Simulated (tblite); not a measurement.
**Geometry relaxation of C₄H₁₀S₂**

C₄H₁₀S₂, computed with GFN2-xTB geometry optimisation, gas phase (tblite 0.8.0).

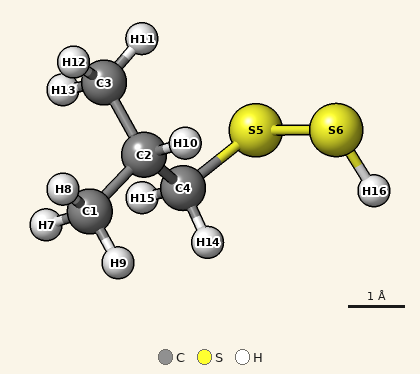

Figure 1. The input geometry (ball-and-stick view, seen at a tilt; atoms are numbered from 1 in the order of the input). Bond lengths as drawn: C–C 1.52 to 1.54 Å, C–H 1.09 to 1.11 Å, C–S 1.82 Å, H–S 1.33 Å and S–S 2.04 Å.

The input:
```
{"job": {"xc": "GFN2-xTB", "basis": "xTB", "kind": "relax"}, "charge": 0, "multiplicity": 1}
C     -0.863200    -1.585300    -0.196400
C     -0.259500    -0.219500     0.143200
C     -1.356400     0.755300     0.535400
C      0.594800     0.276800    -1.039500
S      1.509000     1.823200    -0.727000
S      2.885500     1.287800     0.686700
H     -1.536700    -1.503600    -1.065900
H     -1.447700    -1.968400     0.650200
H     -0.087200    -2.318600    -0.427800
H      0.380800    -0.376800     1.034900
H     -0.961200     1.705200     0.893900
H     -1.993200     0.344000     1.334600
H     -2.020300     0.973700    -0.313700
H      1.324800    -0.496900    -1.333400
H     -0.053600     0.451800    -1.897500
H      3.876500     0.860000    -0.097300
```

The first line tells a small driver script what to run in tblite; the rest is the geometry in Å.

Run as:
```bash
OMP_NUM_THREADS=1 python <driver script> task.json out
```

Output:
```
step      E/eV     max force
  0    -548.92310    0.813
  1    -548.94951    0.434
  2    -548.95884    0.206
  3    -548.96468    0.180
  4    -548.96803    0.146
  5    -548.97095    0.137
  6    -548.97287    0.123
  7    -548.97435    0.148
  8    -548.97569    0.117
  9    -548.97683    0.079
 10    -548.97768    0.094
 11    -548.97845    0.101
 12    -548.97934    0.119
 13    -548.98034    0.096
 14    -548.98118    0.060
 15    -548.98170    0.056
 16    -548.98210    0.053
 17    -548.98248    0.048
 18    -548.98280    0.038
 19    -548.98301    0.035
 20    -548.98315    0.033
 21    -548.98330    0.034
 22    -548.98347    0.033
 23    -548.98363    0.030
 24    -548.98376    0.032
 25    -548.98388    0.029
 26    -548.98398    0.022
 27    -548.98408    0.024
 28    -548.98421    0.032
 29    -548.98437    0.038
 30    -548.98455    0.041
 31    -548.98468    0.028
 32    -548.98478    0.025
 33    -548.98488    0.023
 34    -548.98499    0.029
 35    -548.98509    0.028
 36    -548.98518    0.020
 37    -548.98525    0.024
 38    -548.98534    0.027
 39    -548.98547    0.030
 40    -548.98560    0.032
 41    -548.98570    0.024
 42    -548.98576    0.021
 43    -548.98582    0.021
 44    -548.98586    0.015
 45    -548.98589    0.015
 46    -548.98591    0.014
 47    -548.98594    0.012
 48    -548.98596    0.011
 49    -548.98597    0.010
 50    -548.98598    0.010
 51    -548.98599    0.011
 52    -548.98600    0.013
 53    -548.98603    0.017
 54    -548.98606    0.016
 55    -548.98610    0.018
 56    -548.98613    0.018
 57    -548.98617    0.015
 58    -548.98621    0.014
 59    -548.98623    0.009
 60    -548.98623    0.007
 61    -548.98624    0.007
 62    -548.98625    0.008
 63    -548.98625    0.008
 64    -548.98626    0.006
 65    -548.98627    0.006
 66    -548.98627    0.007
 67    -548.98628    0.010
 68    -548.98629    0.010
 69    -548.98630    0.006
 70    -548.98631    0.007
 71    -548.98632    0.006
 72    -548.98632    0.007
 73    -548.98633    0.005
 74    -548.98633    0.004
 75    -548.98633    0.004
 76    -548.98633    0.005
 77    -548.98634    0.005
 78    -548.98634    0.004
 79    -548.98634    0.005
 80    -548.98635    0.007
 81    -548.98635    0.010
 82    -548.98636    0.010
 83    -548.98637    0.006
 84    -548.98637    0.005
 85    -548.98637    0.007
 86    -548.98638    0.008
 87    -548.98638    0.006
 88    -548.98638    0.002
```

Trajectory as extended XYZ (Å, eV, eV/Å), 12 frames, from step=0 to step=88:
```
16
Properties=species:S:1:pos:R:3:forces:R:3 step=0 energy=-548.92310
C    -0.8632   -1.5853   -0.1964   -0.3240  -0.1060  -0.2600
C    -0.2595   -0.2195    0.1432    0.3320  -0.2930   0.3620
C    -1.3564    0.7553    0.5354   -0.6720   0.2770  -0.0400
C     0.5948    0.2768   -1.0395   -0.1710  -0.7340   0.3060
S     1.5090    1.8232   -0.7270    0.0200  -0.0110   0.0010
S     2.8855    1.2878    0.6867   -0.2840   0.0060   0.0870
H    -1.5367   -1.5036   -1.0659    0.2740  -0.0440   0.3360
H    -1.4477   -1.9684    0.6502    0.1920   0.1670  -0.2490
H    -0.0872   -2.3186   -0.4278   -0.0930   0.1380   0.0100
H     0.3808   -0.3768    1.0349    0.0080   0.1930  -0.3740
H    -0.9612    1.7052    0.8939    0.1190  -0.0890  -0.0710
H    -1.9932    0.3440    1.3346    0.3620   0.0490  -0.2690
H    -2.0203    0.9737   -0.3137    0.2530  -0.0990   0.1530
H     1.3248   -0.4969   -1.3334   -0.1690   0.2800   0.1670
H    -0.0536    0.4518   -1.8975    0.0730   0.2780   0.0070
H     3.8765    0.8600   -0.0973    0.0800  -0.0120  -0.1670
16
Properties=species:S:1:pos:R:3:forces:R:3 step=8 energy=-548.97569
C    -0.8683   -1.5896   -0.1967    0.0260   0.0100   0.0070
C    -0.2604   -0.2308    0.1557   -0.0330  -0.0240   0.0160
C    -1.3601    0.7604    0.5269    0.0360  -0.0040  -0.0030
C     0.5775    0.2528   -1.0213   -0.0480  -0.0410   0.0070
S     1.4893    1.8049   -0.7190    0.0390   0.0970   0.0520
S     2.8579    1.2686    0.6905   -0.0410  -0.0380   0.0500
H    -1.5274   -1.4991   -1.0594    0.0240   0.0050   0.0470
H    -1.4480   -1.9681    0.6434    0.0380   0.0010  -0.0510
H    -0.0883   -2.3112   -0.4336   -0.0340  -0.0030   0.0180
H     0.4050   -0.3539    1.0192   -0.0130  -0.0200   0.0010
H    -0.9348    1.6999    0.8725    0.0060   0.0050  -0.0340
H    -1.9697    0.3447    1.3268    0.0070   0.0550  -0.0160
H    -2.0022    0.9643   -0.3286    0.0260  -0.0220   0.0140
H     1.3123   -0.5009   -1.3052   -0.0100  -0.0100  -0.0570
H    -0.0492    0.4930   -1.8798   -0.0100  -0.0320  -0.0140
H     3.8587    0.8739   -0.1110   -0.0140   0.0210  -0.0360
16
Properties=species:S:1:pos:R:3:forces:R:3 step=16 energy=-548.98210
C    -0.8621   -1.5932   -0.1937   -0.0120  -0.0060   0.0100
C    -0.2544   -0.2372    0.1611   -0.0230  -0.0220  -0.0060
C    -1.3471    0.7649    0.5213    0.0160  -0.0140  -0.0060
C     0.5724    0.2537   -1.0200   -0.0180  -0.0320  -0.0130
S     1.4722    1.8079   -0.6869    0.0060   0.0460   0.0110
S     2.8367    1.2294    0.7102   -0.0140  -0.0080  -0.0050
H    -1.5223   -1.4923   -1.0529    0.0040  -0.0270  -0.0020
H    -1.4423   -1.9764    0.6417   -0.0010   0.0060   0.0110
H    -0.0879   -2.3201   -0.4323   -0.0070   0.0250  -0.0060
H     0.4121   -0.3617    1.0232   -0.0070  -0.0020  -0.0090
H    -0.9128    1.7096    0.8409   -0.0090  -0.0030  -0.0230
H    -1.9614    0.3773    1.3303    0.0160   0.0160   0.0070
H    -1.9864    0.9504   -0.3399   -0.0060   0.0070   0.0120
H     1.3033   -0.4947   -1.3249    0.0530  -0.0050  -0.0030
H    -0.0601    0.4927   -1.8745   -0.0320   0.0250   0.0100
H     3.8323    0.8987   -0.1232    0.0350  -0.0050   0.0120
16
Properties=species:S:1:pos:R:3:forces:R:3 step=24 energy=-548.98376
C    -0.8644   -1.5971   -0.1925   -0.0070  -0.0150  -0.0060
C    -0.2555   -0.2410    0.1571   -0.0110  -0.0120   0.0070
C    -1.3427    0.7661    0.5167   -0.0060   0.0020   0.0030
C     0.5706    0.2556   -1.0219   -0.0170  -0.0110  -0.0080
S     1.4643    1.8123   -0.6742    0.0230   0.0070   0.0000
S     2.8301    1.2130    0.7124    0.0060   0.0040   0.0190
H    -1.5268   -1.5062   -1.0506   -0.0060   0.0080  -0.0140
H    -1.4416   -1.9786    0.6457    0.0070   0.0060   0.0130
H    -0.0882   -2.3206   -0.4315    0.0070  -0.0080   0.0000
H     0.4101   -0.3681    1.0189    0.0080   0.0050   0.0090
H    -0.9032    1.7139    0.8184    0.0000   0.0080  -0.0060
H    -1.9490    0.3922    1.3374    0.0050   0.0010   0.0150
H    -1.9907    0.9451   -0.3390   -0.0150  -0.0080  -0.0010
H     1.3103   -0.4827   -1.3326   -0.0020  -0.0080  -0.0040
H    -0.0704    0.4988   -1.8685    0.0060   0.0180  -0.0260
H     3.8396    0.9060   -0.1153    0.0020   0.0040  -0.0020
16
Properties=species:S:1:pos:R:3:forces:R:3 step=32 energy=-548.98478
C    -0.8668   -1.6016   -0.1931    0.0010  -0.0010  -0.0050
C    -0.2597   -0.2427    0.1498    0.0040   0.0020   0.0100
C    -1.3441    0.7650    0.5149   -0.0070   0.0110  -0.0030
C     0.5670    0.2590   -1.0275    0.0090  -0.0090   0.0050
S     1.4720    1.8083   -0.6655   -0.0020   0.0110  -0.0030
S     2.8332    1.2045    0.7241   -0.0090  -0.0050   0.0000
H    -1.5324   -1.5171   -1.0494   -0.0080   0.0090  -0.0010
H    -1.4374   -1.9785    0.6521   -0.0060   0.0050  -0.0070
H    -0.0907   -2.3260   -0.4304    0.0110   0.0040  -0.0030
H     0.4076   -0.3682    1.0107    0.0190   0.0020   0.0070
H    -0.8992    1.7179    0.7910   -0.0060   0.0170   0.0010
H    -1.9326    0.4058    1.3552    0.0070  -0.0100   0.0010
H    -2.0092    0.9296   -0.3303   -0.0210  -0.0120  -0.0040
H     1.3040   -0.4804   -1.3412   -0.0010  -0.0170  -0.0160
H    -0.0666    0.5173   -1.8761   -0.0010  -0.0050   0.0140
H     3.8474    0.9160   -0.1038    0.0090  -0.0040   0.0030
16
Properties=species:S:1:pos:R:3:forces:R:3 step=40 energy=-548.98560
C    -0.8666   -1.5996   -0.1942    0.0000   0.0000   0.0030
C    -0.2580   -0.2412    0.1478    0.0110   0.0140  -0.0060
C    -1.3446    0.7643    0.5127   -0.0290   0.0110   0.0090
C     0.5671    0.2586   -1.0311    0.0170   0.0140  -0.0060
S     1.4804    1.8027   -0.6622   -0.0060  -0.0070  -0.0170
S     2.8325    1.1921    0.7330   -0.0090  -0.0030   0.0080
H    -1.5360   -1.5148   -1.0482    0.0180   0.0080   0.0030
H    -1.4363   -1.9755    0.6516   -0.0030  -0.0040   0.0050
H    -0.0898   -2.3229   -0.4322   -0.0020  -0.0040  -0.0080
H     0.4125   -0.3643    1.0075   -0.0080  -0.0030  -0.0070
H    -0.9095    1.7294    0.7615    0.0110  -0.0030  -0.0010
H    -1.9104    0.4124    1.3710   -0.0060  -0.0020   0.0220
H    -2.0324    0.9034   -0.3192    0.0060  -0.0140  -0.0150
H     1.2953   -0.4855   -1.3558    0.0000   0.0090   0.0080
H    -0.0688    0.5280   -1.8742   -0.0090  -0.0040   0.0040
H     3.8571    0.9219   -0.0876    0.0110  -0.0100  -0.0030
16
Properties=species:S:1:pos:R:3:forces:R:3 step=48 energy=-548.98596
C    -0.8644   -1.5973   -0.1944   -0.0010  -0.0020  -0.0020
C    -0.2569   -0.2388    0.1486    0.0090   0.0030  -0.0020
C    -1.3472    0.7629    0.5137   -0.0060   0.0040   0.0030
C     0.5661    0.2610   -1.0321    0.0080   0.0050  -0.0030
S     1.4858    1.8016   -0.6674   -0.0080  -0.0070  -0.0030
S     2.8298    1.1859    0.7339   -0.0020   0.0040   0.0070
H    -1.5321   -1.5085   -1.0490    0.0010  -0.0040   0.0000
H    -1.4353   -1.9740    0.6505   -0.0010  -0.0030  -0.0010
H    -0.0894   -2.3216   -0.4349    0.0040   0.0000   0.0010
H     0.4140   -0.3612    1.0075    0.0000  -0.0010   0.0020
H    -0.9146    1.7324    0.7496   -0.0010   0.0010  -0.0050
H    -1.9036    0.4160    1.3808   -0.0010   0.0010   0.0000
H    -2.0404    0.8870   -0.3163    0.0010   0.0020   0.0070
H     1.2921   -0.4847   -1.3581   -0.0020   0.0030   0.0020
H    -0.0731    0.5299   -1.8728   -0.0010   0.0020   0.0000
H     3.8617    0.9184   -0.0791    0.0000  -0.0090  -0.0050
16
Properties=species:S:1:pos:R:3:forces:R:3 step=56 energy=-548.98613
C    -0.8600   -1.5971   -0.1955   -0.0070  -0.0020  -0.0010
C    -0.2567   -0.2371    0.1497    0.0050   0.0010  -0.0060
C    -1.3484    0.7636    0.5153   -0.0050   0.0000  -0.0090
C     0.5647    0.2636   -1.0320    0.0090   0.0070   0.0010
S     1.4868    1.8030   -0.6694   -0.0040  -0.0010   0.0020
S     2.8274    1.1881    0.7354   -0.0010   0.0000   0.0040
H    -1.5255   -1.5101   -1.0520    0.0020   0.0010  -0.0060
H    -1.4333   -1.9767    0.6463    0.0000   0.0000   0.0110
H    -0.0826   -2.3198   -0.4342    0.0030   0.0060   0.0030
H     0.4152   -0.3590    1.0081   -0.0060   0.0030  -0.0020
H    -0.9171    1.7371    0.7386   -0.0030  -0.0120   0.0110
H    -1.8998    0.4217    1.3878    0.0160   0.0070  -0.0030
H    -2.0476    0.8803   -0.3106    0.0000  -0.0050  -0.0040
H     1.2905   -0.4821   -1.3587   -0.0090   0.0030  -0.0020
H    -0.0755    0.5340   -1.8715    0.0020  -0.0040   0.0030
H     3.8544    0.8996   -0.0770   -0.0010  -0.0050  -0.0020
16
Properties=species:S:1:pos:R:3:forces:R:3 step=64 energy=-548.98626
C    -0.8574   -1.5966   -0.1961   -0.0010  -0.0030   0.0020
C    -0.2565   -0.2355    0.1488    0.0000  -0.0010  -0.0010
C    -1.3493    0.7637    0.5145    0.0000  -0.0010   0.0000
C     0.5642    0.2663   -1.0326    0.0000   0.0020   0.0010
S     1.4867    1.8046   -0.6686    0.0050   0.0010   0.0020
S     2.8255    1.1886    0.7376   -0.0020  -0.0030  -0.0030
H    -1.5206   -1.5121   -1.0546    0.0020   0.0010   0.0000
H    -1.4311   -1.9764    0.6453   -0.0020   0.0010   0.0050
H    -0.0771   -2.3170   -0.4318    0.0000  -0.0020   0.0000
H     0.4142   -0.3560    1.0082    0.0030   0.0010  -0.0050
H    -0.9189    1.7386    0.7321   -0.0030   0.0010  -0.0010
H    -1.8927    0.4256    1.3932   -0.0010  -0.0030  -0.0020
H    -2.0536    0.8733   -0.3080    0.0010   0.0020   0.0010
H     1.2884   -0.4799   -1.3613   -0.0010   0.0030  -0.0020
H    -0.0771    0.5375   -1.8710    0.0020   0.0000   0.0010
H     3.8479    0.8842   -0.0753   -0.0030   0.0000   0.0010
16
Properties=species:S:1:pos:R:3:forces:R:3 step=72 energy=-548.98632
C    -0.8552   -1.5962   -0.1946    0.0010   0.0000   0.0000
C    -0.2553   -0.2339    0.1473   -0.0010   0.0000  -0.0010
C    -1.3501    0.7627    0.5139    0.0010   0.0010   0.0000
C     0.5640    0.2695   -1.0344   -0.0020  -0.0010  -0.0010
S     1.4875    1.8066   -0.6677    0.0050  -0.0020   0.0050
S     2.8230    1.1844    0.7392    0.0000   0.0000  -0.0070
H    -1.5172   -1.5140   -1.0543   -0.0010   0.0000   0.0000
H    -1.4301   -1.9725    0.6478    0.0010  -0.0020  -0.0020
H    -0.0750   -2.3177   -0.4274    0.0020   0.0000   0.0030
H     0.4169   -0.3527    1.0058    0.0000   0.0010  -0.0010
H    -0.9223    1.7391    0.7297   -0.0010   0.0020   0.0030
H    -1.8910    0.4230    1.3935   -0.0010   0.0020   0.0000
H    -2.0565    0.8702   -0.3070    0.0020  -0.0020  -0.0020
H     1.2881   -0.4758   -1.3649   -0.0010  -0.0010  -0.0010
H    -0.0775    0.5418   -1.8722   -0.0030   0.0020   0.0000
H     3.8431    0.8741   -0.0743   -0.0010   0.0000   0.0040
16
Properties=species:S:1:pos:R:3:forces:R:3 step=80 energy=-548.98635
C    -0.8538   -1.5963   -0.1938    0.0010   0.0020   0.0010
C    -0.2552   -0.2330    0.1468    0.0000   0.0000   0.0020
C    -1.3505    0.7629    0.5138   -0.0010  -0.0010  -0.0020
C     0.5629    0.2709   -1.0355   -0.0020   0.0000   0.0010
S     1.4884    1.8066   -0.6673    0.0060  -0.0020   0.0030
S     2.8226    1.1821    0.7396    0.0000   0.0000  -0.0050
H    -1.5155   -1.5158   -1.0539    0.0030  -0.0010   0.0000
H    -1.4292   -1.9723    0.6484    0.0020   0.0010   0.0000
H    -0.0726   -2.3175   -0.4245   -0.0010   0.0020  -0.0010
H     0.4180   -0.3506    1.0045    0.0010  -0.0010   0.0040
H    -0.9245    1.7400    0.7301    0.0020  -0.0030  -0.0010
H    -1.8917    0.4228    1.3931    0.0000  -0.0010   0.0000
H    -2.0562    0.8688   -0.3078   -0.0040   0.0040  -0.0020
H     1.2860   -0.4747   -1.3678   -0.0020   0.0000  -0.0010
H    -0.0791    0.5454   -1.8722   -0.0020   0.0000   0.0010
H     3.8429    0.8697   -0.0730   -0.0030   0.0010   0.0020
16
Properties=species:S:1:pos:R:3:forces:R:3 step=88 energy=-548.98638
C    -0.8507   -1.5965   -0.1923    0.0000   0.0000   0.0000
C    -0.2552   -0.2316    0.1467   -0.0010   0.0000   0.0010
C    -1.3522    0.7629    0.5128    0.0000   0.0000   0.0000
C     0.5609    0.2731   -1.0366    0.0000   0.0000   0.0010
S     1.4912    1.8057   -0.6674   -0.0010   0.0010  -0.0010
S     2.8227    1.1780    0.7401    0.0010  -0.0020   0.0000
H    -1.5111   -1.5190   -1.0536    0.0000  -0.0010   0.0000
H    -1.4264   -1.9720    0.6499    0.0010  -0.0010  -0.0010
H    -0.0676   -2.3164   -0.4205   -0.0010   0.0000  -0.0010
H     0.4184   -0.3474    1.0045   -0.0010   0.0010   0.0010
H    -0.9263    1.7397    0.7306   -0.0010   0.0000   0.0000
H    -1.8946    0.4217    1.3909    0.0010   0.0000   0.0000
H    -2.0569    0.8698   -0.3097    0.0000   0.0000   0.0000
H     1.2808   -0.4736   -1.3733    0.0010   0.0000   0.0000
H    -0.0834    0.5514   -1.8703    0.0010   0.0000   0.0000
H     3.8429    0.8632   -0.0714    0.0000   0.0000   0.0000
```

Summary:

| quantity | value |
| --- | --- |
| outcome | converged |
| total energy | −548.9864 eV |
| hardware | 1 CPU thread, shared host |
| peak memory | 0.18 GiB |

Timing: the GFN2-xTB geometry optimisation behind this (16 atoms in its input) took 0.35 s on one thread of Intel Xeon 6975P-C. The machine was shared with other jobs, which can slow a run.
